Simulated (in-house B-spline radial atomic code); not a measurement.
**Nb¹⁷⁺: excited configurations in jj coupling**

How much energy does it take to promote electrons of Nb¹⁷⁺ to other shells? Each configuration is solved by itself and compared with the reference.

The numbers are computed with in-house B-spline radial atomic code version 1 (Dirac-Hartree-Fock, average of configuration, Fermi nucleus, basis-set limit), except any that are marked as measured or tabulated.

## Step 1: The atom as given

```
element       : niobium (Z = 41)
charge        : +17
electrons     : 24
configuration : 1s2 2s2 2p6 3s2 3p6 3d-4 3d+2
Hamiltonian   : Dirac-Coulomb
nucleus       : Fermi, rms radius 4.324 fm
```

In configurations, a minus sign after the shell means j = l − 1/2 and a plus sign j = l + 1/2; the count of electrons follows.

The run's settings:

```ini
Z = 41
electrons = 24.0
configuration = 1s2 2s2 2p6 3s2 3p6 3d-4 3d+2
hamiltonian = dirac
method = hf
spin_polarised = False
nucleus = fermi
rms_radius = 4.324
mass_number = 93
atomic_mass = 92.90637317
speed_of_light = 137.035999084
```

This reference run was done before. Its total energy is -3679.705074 hartree, and its levels are (the highest eight at most):

| orbital | occupation | energy (eV) | <r> (bohr) |
| --- | --- | --- | --- |
| 2s1/2 | 2 | -3267.66 | 0.1569 |
| 2p1/2 | 2 | -3038.31 | 0.1343 |
| 2p3/2 | 4 | -2935.83 | 0.1384 |
| 3s1/2 | 2 | -950.99 | 0.4214 |
| 3p1/2 | 2 | -867.02 | 0.4124 |
| 3p3/2 | 4 | -838.99 | 0.4219 |
| 3d3/2 | 4 | -701.47 | 0.3873 |
| 3d5/2 | 2 | -696.12 | 0.3902 |

## Step 2: 1s2 2s2 2p6 3s2 3p6 3d-2 3d+3 5g+1

Changes to the settings of step 1:

```diff
@@ -2,3 +2,3 @@
 electrons = 24.0
-configuration = 1s2 2s2 2p6 3s2 3p6 3d-4 3d+2
+configuration = 1s2 2s2 2p6 3s2 3p6 3d-2 3d+3 5g+1
 hamiltonian = dirac
```

The program writes no log. Results of the run, from its result record (rounded, main fields):

```text
status: converged
iterations: 8
energy [hartree]: {"total": -3660.37706897, "kinetic": 3795.33611052, "nuclear": -8351.55948711, "coulomb": 990.470771664, "exact_exchange": -94.6244640427}
breit [hartree]: {"gaunt": 2.418946, "retardation": -0.2357184, "frequency_dependence": -0.01491732}
qed [hartree]: {"self_energy": 1.663863, "uehling": -0.1871115, "wichmann_kroll": 0.00269709}
recoil [hartree]: 0.01574899
total_with_corrections [hartree]: -3656.71356101
orbitals [hartree, bohr; first row names the columns]:
  - ["name", "occ", "eps", "<r>"]
  - ["1s1/2", 2.0, -723.25857, 0.036084]
  - ["2s1/2", 2.0, -121.89235, 0.15671]
  - ["2p1/2", 2.0, -113.34079, 0.13401]
  - ["2p3/2", 4.0, -109.77779, 0.13836]
  - ["3s1/2", 2.0, -36.185815, 0.41741]
  - ["3p1/2", 2.0, -32.853931, 0.40843]
  - ["3p3/2", 4.0, -32.167337, 0.41649]
  - ["3d3/2", 2.0, -27.117356, 0.38036]
  - ["3d5/2", 3.0, -26.984691, 0.38288]
  - ["5g9/2", 1.0, -6.4985401, 1.517]
sum_r [bohr^k]: {"-1": 203.6977, "1": 7.951069, "2": 5.151984}
energy_minus_base [hartree]: 19.3280051
energy_minus_base_with_corrections [hartree]: 19.3122876
```

It took 0.65 s on 1 thread, shared host.

energy_minus_base is the energy less that of the reference run.

## Step 3: Run with 1s2 2s2 2p6 3s2 3p6 3d-4 3d+1 4p+1

Changes to the settings of step 2:

```diff
@@ -2,3 +2,3 @@
 electrons = 24.0
-configuration = 1s2 2s2 2p6 3s2 3p6 3d-2 3d+3 5g+1
+configuration = 1s2 2s2 2p6 3s2 3p6 3d-4 3d+1 4p+1
 hamiltonian = dirac
```

Results of the run:

```text
status: converged
iterations: 9
energy [hartree]: {"total": -3668.39981744, "kinetic": 3803.94654022, "nuclear": -8380.39479746, "coulomb": 1005.57174017, "exact_exchange": -97.5233003644}
breit [hartree]: {"gaunt": 2.440878, "retardation": -0.2371464, "frequency_dependence": -0.01496491}
qed [hartree]: {"self_energy": 1.663103, "uehling": -0.1870789, "wichmann_kroll": 0.002696635}
recoil [hartree]: 0.01575359
total_with_corrections [hartree]: -3664.71657666
orbitals [hartree, bohr; first row names the columns]:
  - ["name", "occ", "eps", "<r>"]
  - ["1s1/2", 2.0, -722.56808, 0.036085]
  - ["2s1/2", 2.0, -121.29351, 0.15677]
  - ["2p1/2", 2.0, -112.89642, 0.1343]
  - ["2p3/2", 4.0, -109.08216, 0.13828]
  - ["3s1/2", 2.0, -35.726364, 0.4182]
  - ["3p1/2", 2.0, -32.688012, 0.40841]
  - ["3p3/2", 4.0, -31.57108, 0.41794]
  - ["3d3/2", 4.0, -26.685755, 0.38152]
  - ["3d5/2", 1.0, -26.47278, 0.38443]
  - ["4p3/2", 1.0, -14.177832, 0.917]
sum_r [bohr^k]: {"-1": 204.401, "1": 7.359886, "2": 3.593326}
energy_minus_base [hartree]: 11.3052567
energy_minus_base_with_corrections [hartree]: 11.3092719
```

Run time: 0.45 s. Hardware: 1 thread, shared host.

## Step 4: Configuration 1s2 2s2 2p6 3s2 3p-1 3p+4 3d-2 3d+4 4d+1

Changes to the settings of step 3:

```diff
@@ -2,3 +2,3 @@
 electrons = 24.0
-configuration = 1s2 2s2 2p6 3s2 3p6 3d-4 3d+1 4p+1
+configuration = 1s2 2s2 2p6 3s2 3p-1 3p+4 3d-2 3d+4 4d+1
 hamiltonian = dirac
```

Results of the run:

```text
status: converged
iterations: 9
energy [hartree]: {"total": -3660.27197632, "kinetic": 3793.41729956, "nuclear": -8362.17503289, "coulomb": 1002.11366437, "exact_exchange": -93.6279073556}
breit [hartree]: {"gaunt": 2.392359, "retardation": -0.2334477, "frequency_dependence": -0.01496907}
qed [hartree]: {"self_energy": 1.664019, "uehling": -0.1870739, "wichmann_kroll": 0.002696452}
recoil [hartree]: 0.01568718
total_with_corrections [hartree]: -3656.6327055
orbitals [hartree, bohr; first row names the columns]:
  - ["name", "occ", "eps", "<r>"]
  - ["1s1/2", 2.0, -722.8934, 0.036078]
  - ["2s1/2", 2.0, -121.24427, 0.1567]
  - ["2p1/2", 2.0, -112.59152, 0.1342]
  - ["2p3/2", 4.0, -109.19957, 0.1384]
  - ["3s1/2", 2.0, -35.563289, 0.4189]
  - ["3p1/2", 1.0, -32.425962, 0.40948]
  - ["3p3/2", 4.0, -31.726683, 0.41781]
  - ["3d3/2", 2.0, -26.415061, 0.38258]
  - ["3d5/2", 4.0, -26.470566, 0.38443]
  - ["4d5/2", 1.0, -12.357902, 0.94105]
sum_r [bohr^k]: {"-1": 203.9566, "1": 7.369954, "2": 3.643344}
energy_minus_base [hartree]: 19.4330978
energy_minus_base_with_corrections [hartree]: 19.3931431
```

Wall time 0.48 s (1 thread, shared host).

## Step 5: Configuration 1s2 2s2 2p6 3s2 3p6 3d-3 3d+2 4s1

Changes to the settings of step 4:

```diff
@@ -2,3 +2,3 @@
 electrons = 24.0
-configuration = 1s2 2s2 2p6 3s2 3p-1 3p+4 3d-2 3d+4 4d+1
+configuration = 1s2 2s2 2p6 3s2 3p6 3d-3 3d+2 4s1
 hamiltonian = dirac
```

Results of the run:

```text
status: converged
iterations: 8
energy [hartree]: {"total": -3669.52518674, "kinetic": 3805.28843068, "nuclear": -8383.16439134, "coulomb": 1003.96460048, "exact_exchange": -95.6138265521}
breit [hartree]: {"gaunt": 2.431559, "retardation": -0.2363864, "frequency_dependence": -0.01482764}
qed [hartree]: {"self_energy": 1.667948, "uehling": -0.1875757, "wichmann_kroll": 0.002703728}
recoil [hartree]: 0.01578417
total_with_corrections [hartree]: -3665.84598177
orbitals [hartree, bohr; first row names the columns]:
  - ["name", "occ", "eps", "<r>"]
  - ["1s1/2", 2.0, -722.57958, 0.036084]
  - ["2s1/2", 2.0, -121.30443, 0.15673]
  - ["2p1/2", 2.0, -112.81312, 0.13417]
  - ["2p3/2", 4.0, -109.11921, 0.13835]
  - ["3s1/2", 2.0, -35.731228, 0.41792]
  - ["3p1/2", 2.0, -32.52205, 0.40887]
  - ["3p3/2", 4.0, -31.612221, 0.4178]
  - ["3d3/2", 3.0, -26.640035, 0.38161]
  - ["3d5/2", 2.0, -26.464695, 0.38431]
  - ["4s1/2", 1.0, -15.498387, 0.88644]
sum_r [bohr^k]: {"-1": 204.4686, "1": 7.332005, "2": 3.528916}
energy_minus_base [hartree]: 10.1798874
energy_minus_base_with_corrections [hartree]: 10.1798668
```

Run time: 0.42 s. Hardware: 1 thread, shared host.

## Step 6: 1s2 2s2 2p6 3s2 3p-2 3p+3 3d-2 3d+4 5s1

Changes to the settings of step 5:

```diff
@@ -2,3 +2,3 @@
 electrons = 24.0
-configuration = 1s2 2s2 2p6 3s2 3p6 3d-3 3d+2 4s1
+configuration = 1s2 2s2 2p6 3s2 3p-2 3p+3 3d-2 3d+4 5s1
 hamiltonian = dirac
```

Results of the run:

```text
status: converged
iterations: 8
energy [hartree]: {"total": -3657.45410591, "kinetic": 3792.27467333, "nuclear": -8349.23731551, "coulomb": 993.010250962, "exact_exchange": -93.501714704}
breit [hartree]: {"gaunt": 2.40343, "retardation": -0.2331217, "frequency_dependence": -0.01436306}
qed [hartree]: {"self_energy": 1.664824, "uehling": -0.1873302, "wichmann_kroll": 0.002700159}
recoil [hartree]: 0.01570167
total_with_corrections [hartree]: -3653.80226531
orbitals [hartree, bohr; first row names the columns]:
  - ["name", "occ", "eps", "<r>"]
  - ["1s1/2", 2.0, -723.27209, 0.036079]
  - ["2s1/2", 2.0, -121.67397, 0.15669]
  - ["2p1/2", 2.0, -113.13158, 0.13396]
  - ["2p3/2", 4.0, -109.56323, 0.13859]
  - ["3s1/2", 2.0, -35.948338, 0.41826]
  - ["3p1/2", 2.0, -32.695397, 0.40942]
  - ["3p3/2", 3.0, -32.137468, 0.41693]
  - ["3d3/2", 2.0, -26.938464, 0.38194]
  - ["3d5/2", 4.0, -26.749787, 0.38429]
  - ["5s1/2", 1.0, -8.9614168, 1.518]
sum_r [bohr^k]: {"-1": 203.6411, "1": 7.932996, "2": 5.195962}
energy_minus_base [hartree]: 22.2509682
energy_minus_base_with_corrections [hartree]: 22.2235833
```

Wall time 0.59 s (1 thread, shared host).

## Step 7: Run with 1s2 2s2 2p6 3s2 3p6 3d-3 3d+3

Changes to the settings of step 6:

```diff
@@ -2,3 +2,3 @@
 electrons = 24.0
-configuration = 1s2 2s2 2p6 3s2 3p-2 3p+3 3d-2 3d+4 5s1
+configuration = 1s2 2s2 2p6 3s2 3p6 3d-3 3d+3
 hamiltonian = dirac
```

Results of the run:

```text
status: converged
iterations: 9
energy [hartree]: {"total": -3679.53263737, "kinetic": 3814.4820058, "nuclear": -8424.40438792, "coulomb": 1027.81868012, "exact_exchange": -97.4289353767}
breit [hartree]: {"gaunt": 2.430097, "retardation": -0.2370031, "frequency_dependence": -0.01483575}
qed [hartree]: {"self_energy": 1.66254, "uehling": -0.187008, "wichmann_kroll": 0.002695594}
recoil [hartree]: 0.0157266
total_with_corrections [hartree]: -3675.86042475
orbitals [hartree, bohr; first row names the columns]:
  - ["name", "occ", "eps", "<r>"]
  - ["1s1/2", 2.0, -721.44332, 0.036083]
  - ["2s1/2", 2.0, -120.10037, 0.15685]
  - ["2p1/2", 2.0, -111.58814, 0.13422]
  - ["2p3/2", 4.0, -107.9512, 0.13848]
  - ["3s1/2", 2.0, -34.953583, 0.42139]
  - ["3p1/2", 2.0, -31.716394, 0.41282]
  - ["3p3/2", 4.0, -30.911252, 0.42158]
  - ["3d3/2", 3.0, -25.758764, 0.38735]
  - ["3d5/2", 3.0, -25.604397, 0.39006]
sum_r [bohr^k]: {"-1": 205.4744, "1": 6.89518, "2": 2.886228}
energy_minus_base [hartree]: 0.172436747
energy_minus_base_with_corrections [hartree]: 0.165423816
```

Run time: 0.41 s. Hardware: 1 thread, shared host.

## Step 8: Configuration 1s2 2s2 2p6 3s2 3p6 3d-2 3d+4

Changes to the settings of step 7:

```diff
@@ -2,3 +2,3 @@
 electrons = 24.0
-configuration = 1s2 2s2 2p6 3s2 3p6 3d-3 3d+3
+configuration = 1s2 2s2 2p6 3s2 3p6 3d-2 3d+4
 hamiltonian = dirac
```

Results of the run:

```text
status: converged
iterations: 8
energy [hartree]: {"total": -3679.40203161, "kinetic": 3814.1017462, "nuclear": -8423.6765623, "coulomb": 1027.43047517, "exact_exchange": -97.2576906819}
breit [hartree]: {"gaunt": 2.424636, "retardation": -0.2369991, "frequency_dependence": -0.01488096}
qed [hartree]: {"self_energy": 1.662939, "uehling": -0.1870097, "wichmann_kroll": 0.002695619}
recoil [hartree]: 0.01572722
total_with_corrections [hartree]: -3675.7349236
orbitals [hartree, bohr; first row names the columns]:
  - ["name", "occ", "eps", "<r>"]
  - ["1s1/2", 2.0, -721.46164, 0.036083]
  - ["2s1/2", 2.0, -120.11485, 0.15684]
  - ["2p1/2", 2.0, -111.5189, 0.1341]
  - ["2p3/2", 4.0, -108.01109, 0.13854]
  - ["3s1/2", 2.0, -34.958248, 0.42135]
  - ["3p1/2", 2.0, -31.569707, 0.4133]
  - ["3p3/2", 4.0, -30.98958, 0.42126]
  - ["3d3/2", 2.0, -25.737941, 0.38741]
  - ["3d5/2", 4.0, -25.626003, 0.38991]
sum_r [bohr^k]: {"-1": 205.4567, "1": 6.896979, "2": 2.887704}
energy_minus_base [hartree]: 0.303042501
energy_minus_base_with_corrections [hartree]: 0.29092497
```

Run time: 0.37 s. Hardware: 1 thread, shared host.

## Step 9: Energies above the reference

| net move | configuration | energy above the reference (eV) | with Breit, QED, recoil (eV) | largest <r> (bohr) |
| --- | --- | --- | --- | --- |
| 3d3/2 → 3d5/2 | 1s2 2s2 2p6 3s2 3p6 3d-3 3d+3 | 4.692 | 4.501 | 0.422 |
| 2×3d3/2 → 2×3d5/2 | 1s2 2s2 2p6 3s2 3p6 3d-2 3d+4 | 8.246 | 7.916 | 0.421 |
| 3d3/2 → 4s | 1s2 2s2 2p6 3s2 3p6 3d-3 3d+2 4s1 | 277.01 | 277.01 | 0.886 |
| 3d5/2 → 4p3/2 | 1s2 2s2 2p6 3s2 3p6 3d-4 3d+1 4p+1 | 307.63 | 307.74 | 0.917 |
| 2×3d3/2 → 3d5/2, 5g9/2 | 1s2 2s2 2p6 3s2 3p6 3d-2 3d+3 5g+1 | 525.94 | 525.51 | 1.52 |
| 2×3d3/2, 3p1/2 → 2×3d5/2, 4d5/2 | 1s2 2s2 2p6 3s2 3p-1 3p+4 3d-2 3d+4 4d+1 | 528.80 | 527.71 | 0.941 |
| 2×3d3/2, 3p3/2 → 2×3d5/2, 5s | 1s2 2s2 2p6 3s2 3p-2 3p+3 3d-2 3d+4 5s1 | 605.48 | 604.73 | 1.52 |

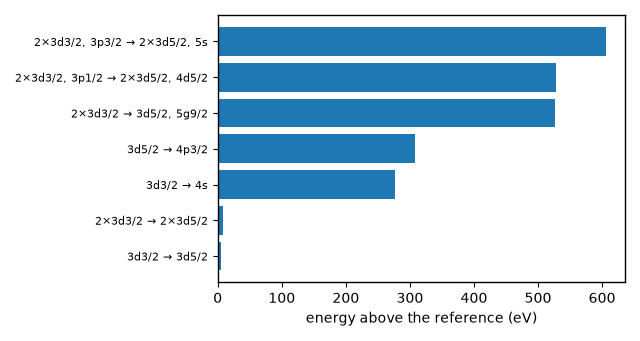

The configurations in order of energy, labelled by the net move of electrons.

**Reading.** The energies run from 4.692 eV (3d3/2 → 3d5/2) to 605.48 eV (2×3d3/2, 3p3/2 → 2×3d5/2, 5s). Two partly filled shells share a symmetry and can mix in the average, which may lower the energy, for: 2×3d3/2, 3p1/2 → 2×3d5/2, 4d5/2. These are averages over configurations, without correlation, not spectroscopic levels.
